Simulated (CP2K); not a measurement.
# CH2BFN2 (SMILES [H]/N=C1/NB1F): AM1

What is the vertical ionisation energy of CH2BFN2 at AM1? 

The calculation is run with CP2K 2026.2.

3 further runs of the same task are left out: 2 that didn't finish, 1 set aside as unsound or not needed.

## (1) The system as given

CH2BFN2: 7 atoms, total charge 0, spin state singlet. SMILES: `[H]/N=C1/NB1F`. The shape is that of a GFN2-xTB optimisation.

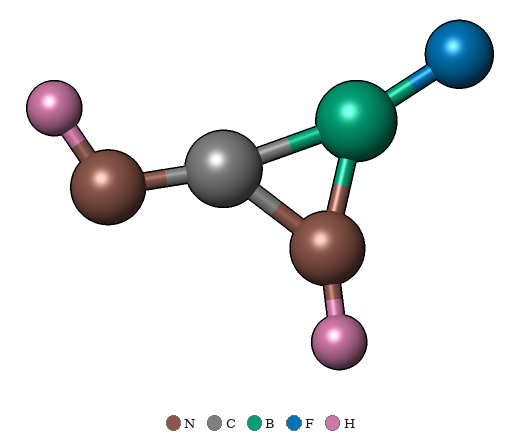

The structure, seen from a chosen angle (nitrogen brown, carbon grey, boron teal, fluorine blue, hydrogen pink).

## (2) Energy and forces at AM1

Input file qs.inp:

```
&GLOBAL
  PROJECT_NAME qs
  RUN_TYPE ENERGY_FORCE
  PRINT_LEVEL MEDIUM
&END GLOBAL

&FORCE_EVAL
  METHOD Quickstep
  &DFT
    CHARGE 0
    MULTIPLICITY 1
    &QS
      METHOD AM1
      EPS_DEFAULT 1.0E-10
      &SE
        &COULOMB
          CUTOFF [angstrom] 50
          RC_RANGE [angstrom] 0
        &END COULOMB
        &EXCHANGE
          CUTOFF [angstrom] 50
          RC_RANGE [angstrom] 0
        &END EXCHANGE
      &END SE
    &END QS
    &POISSON
      PERIODIC NONE
      POISSON_SOLVER ANALYTIC
    &END POISSON
    &SCF
      SCF_GUESS ATOMIC
      EPS_SCF 1.0E-07
      MAX_SCF 30
      &OT ON
        MINIMIZER CG
        PRECONDITIONER FULL_SINGLE_INVERSE
      &END OT
      &OUTER_SCF
        EPS_SCF 1.0E-07
        MAX_SCF 5
      &END OUTER_SCF
    &END SCF
    &PRINT
      &MOMENTS
        PERIODIC F
        REFERENCE COM
        MAX_MOMENT 1
      &END MOMENTS
      &MO_CUBES
        NLUMO 5
        NHOMO -1
        WRITE_CUBE F
      &END MO_CUBES
      &HIRSHFELD OFF
      &END HIRSHFELD
    &END PRINT
  &END DFT
  &SUBSYS
    &CELL
      ABC [angstrom] 13.2 11.9 13.9
      PERIODIC NONE
    &END CELL
    &COORD
      N     -0.813090    -0.065690     1.492920
      C     -0.292600     0.048730     0.363060
      N      0.849690    -0.486860    -0.222770
      B      0.121100     0.357630    -1.057750
      F      0.233320     0.793820    -2.292440
      H     -1.670530     0.463210     1.625940
      H      1.572110    -1.110850     0.091030
    &END COORD
    &TOPOLOGY
      &CENTER_COORDINATES
      &END CENTER_COORDINATES
    &END TOPOLOGY
  &END SUBSYS
  &PRINT
    &FORCES ON
    &END FORCES
  &END PRINT
&END FORCE_EVAL
```

Run with:

```console
$ OMP_NUM_THREADS=1 cp2k.psmp -i qs.inp > qs.out 2>&1
```

Standard output:

```text
CP2K| version string:                                       CP2K version 2026.2
[...]
 GLOBAL| Method name                                                        CP2K
[...]
 GLOBAL| Run type                                                   ENERGY_FORCE
[...]
                             - Atoms:                                          7
[...]
                             - Spherical basis functions:                     22
[...]
 Number of electrons:                                                         26
[...]
     1 OT CG       0.80E-01    0.0     0.37997133       -35.4995654605 -3.55E+01
[...]
    20 OT CG       0.31E+00    0.0     0.00000008       -41.3122479676 -7.25E-13
  *** SCF run converged in    20 steps ***
  Core-core repulsion energy [eV]:                           1692.53703514655467
  Core Hamiltonian energy [eV]:                             -1841.77746333333175
  Two-electron integral energy [eV]:                        -1949.84601847204704
  Electronic energy [eV]:                                   -2816.70047256935504
  Total energy [eV]:                                        -1124.16343742280060
  Atomic reference energy [eV]:                              1122.86512907134988
  Heat of formation [kcal/mol]:                               -29.93970421130409
[...]
 SE_DIPOLE| Moment [Debye]         -0.02870487      -0.37075844       0.94261086
 SE_DIPOLE| Derivative [a.u.]       0.00000000       0.00000000       0.00000000
 *** WARNING in qs_scf_post_se.F:140 :: Printing of MO cube files not ***
 *** implemented for Semi-Empirical method.                           ***
 ENERGY| Total FORCE_EVAL ( QS ) energy [hartree]            -41.312247967570819
 FORCES| Atomic forces [hartree/bohr]
 FORCES|   Atom     x               y               z               |f|
 FORCES|      1 -3.95629719E-02  1.34168404E-02  3.24905004E-02   5.29232743E-02
 FORCES|      2  3.26204188E-03 -3.21894449E-03  2.48750625E-03   5.21442309E-03
 FORCES|      3  1.85977116E-02 -8.73638150E-03 -9.53914149E-03   2.26537957E-02
 FORCES|      4  3.22823878E-02 -3.34719997E-03 -4.51179030E-02   5.55786063E-02
 FORCES|      5 -1.10271911E-02 -4.60099595E-03  2.92597504E-02   3.16053967E-02
 FORCES|      6  1.14756867E-02 -8.38070471E-03  1.43405518E-03   1.42823006E-02
 FORCES|      7 -1.50276649E-02  1.48673862E-02 -1.10147677E-02   2.38368411E-02
 FORCES| Sum     2.77555756E-16  2.77555756E-17 -4.44089210E-16
 FORCES| Total atomic force                                       5.24426159E-16
[...]
```

Wall time 2 s (1 thread of Intel Xeon Platinum 8259CL at 2.50GHz (Skylake/Cascade Lake), shared host); peak memory 0.19 GiB.

## (3) The doublet cation

Input file qs.inp:

```
&GLOBAL
  PROJECT qs
  RUN_TYPE ENERGY_FORCE
  PRINT_LEVEL MEDIUM
&END
&FORCE_EVAL
  METHOD QS
  &DFT
    CHARGE 1
    MULTIPLICITY 2
    LSD T
    &QS
      METHOD AM1
      EPS_DEFAULT 1.0E-10
      &SE
        &COULOMB
          CUTOFF [angstrom] 50
          RC_RANGE [angstrom] 0
        &END
        &EXCHANGE
          CUTOFF [angstrom] 50
          RC_RANGE [angstrom] 0
        &END
      &END
    &END
    &POISSON
      PERIODIC NONE
      POISSON_SOLVER ANALYTIC
    &END
    &SCF
      SCF_GUESS ATOMIC
      EPS_SCF 1.0E-07
      MAX_SCF 40
      &OT ON
        MINIMIZER CG
        PRECONDITIONER FULL_SINGLE_INVERSE
      &END
      &OUTER_SCF
        EPS_SCF 1.0E-07
        MAX_SCF 10
      &END
    &END
    &PRINT
      &MOMENTS
        PERIODIC F
        REFERENCE COM
        MAX_MOMENT 1
      &END
      &MO_CUBES
        NLUMO 5
        NHOMO -1
        WRITE_CUBE F
      &END
      &HIRSHFELD OFF
      &END
    &END
  &END
  &SUBSYS
    &CELL
      ABC [angstrom] 13.2 11.9 13.9
      PERIODIC NONE
    &END
    &COORD
      N     -0.813090    -0.065690     1.492920
      C     -0.292600     0.048730     0.363060
      N      0.849690    -0.486860    -0.222770
      B      0.121100     0.357630    -1.057750
      F      0.233320     0.793820    -2.292440
      H     -1.670530     0.463210     1.625940
      H      1.572110    -1.110850     0.091030
    &END
    &TOPOLOGY
      &CENTER_COORDINATES
      &END
    &END
  &END
  &PRINT
    &FORCES ON
    &END
  &END
&END
```

Run with:

```console
$ OMP_NUM_THREADS=1 cp2k.psmp -i qs.inp > qs.out 2>&1
```

Standard output:

```text
CP2K| version string:                                       CP2K version 2026.2
[...]
 GLOBAL| Method name                                                        CP2K
[...]
 GLOBAL| Run type                                                   ENERGY_FORCE
[...]
                             - Atoms:                                          7
[...]
                             - Spherical basis functions:                     22
[...]
 Number of electrons:                                                         13
[...]
     1 OT CG       0.80E-01    0.0     0.19928820       -35.1278812973 -3.51E+01
[...]
     6 OT CG       0.44E+00    0.0     0.00000006       -40.9590032081 -1.32E-12
  *** SCF run converged in     6 steps ***
  Core-core repulsion energy [eV]:                           1692.53703514655467
  Core Hamiltonian energy [eV]:                             -1797.63817953603325
  Two-electron integral energy [eV]:                        -2018.90002857475292
  Electronic energy [eV]:                                   -2807.08819382340971
  Total energy [eV]:                                        -1114.55115867685504
  Atomic reference energy [eV]:                              1122.86512907134988
  Heat of formation [kcal/mol]:                               191.72472714555127
[...]
 SE_DIPOLE| Moment [Debye]          1.22392086       0.46336071      -3.10144657
 SE_DIPOLE| Derivative [a.u.]       0.00000000       0.00000000       0.00000000
 *** WARNING in qs_scf_post_se.F:140 :: Printing of MO cube files not ***
 *** implemented for Semi-Empirical method.                           ***
 ENERGY| Total FORCE_EVAL ( QS ) energy [hartree]            -40.959003208075679
 FORCES| Atomic forces [hartree/bohr]
 FORCES|   Atom     x               y               z               |f|
 FORCES|      1 -6.00919248E-02  4.68873481E-02 -1.33364764E-02   7.73778033E-02
 FORCES|      2  4.03778043E-02 -4.83055417E-02  4.95363078E-02   8.01101632E-02
 FORCES|      3 -1.65344692E-02  1.49459779E-02 -8.43051211E-03   2.38294872E-02
 FORCES|      4  6.40931094E-02  2.39892681E-03 -1.11131949E-01   1.28312087E-01
 FORCES|      5 -2.36258744E-02 -7.10225073E-03  5.60910567E-02   6.12766721E-02
 FORCES|      6  3.33749989E-03 -1.68385041E-02  3.45253913E-02   3.85574477E-02
 FORCES|      7 -7.55614528E-03  8.01404370E-03 -7.25381822E-03   1.31885597E-02
 FORCES| Sum     6.86950496E-16  6.93889390E-16  4.30211422E-16
 FORCES| Total atomic force                                       1.06698891E-15
[...]
```

Wall time 4.2 s (1 thread of Intel Xeon Platinum 8259CL at 2.50GHz (Skylake/Cascade Lake), shared host); peak memory 0.19 GiB.

## (4) Results

Level: AM1.

```
                                                  quantity           value
                             singlet CH2BFN2: total energy    -41.31225 Eh
                            singlet CH2BFN2: dipole moment          1.01 D
singlet CH2BFN2: heat of formation at this unrelaxed shape  -29.9 kcal/mol
                 singlet CH2BFN2: largest force on an atom      2.858 eV/Å
                              doublet cation: total energy    -40.95900 Eh
 doublet cation: heat of formation at this unrelaxed shape  191.7 kcal/mol
                  doublet cation: largest force on an atom      6.598 eV/Å
        vertical ionisation energy (to the doublet cation)        9.612 eV
```

Removing an electron at fixed nuclei costs 9.61 eV (927 kJ/mol). The largest force (singlet CH2BFN2) is 2.86 eV/Å: the shape isn't a stationary point for this species at this level.
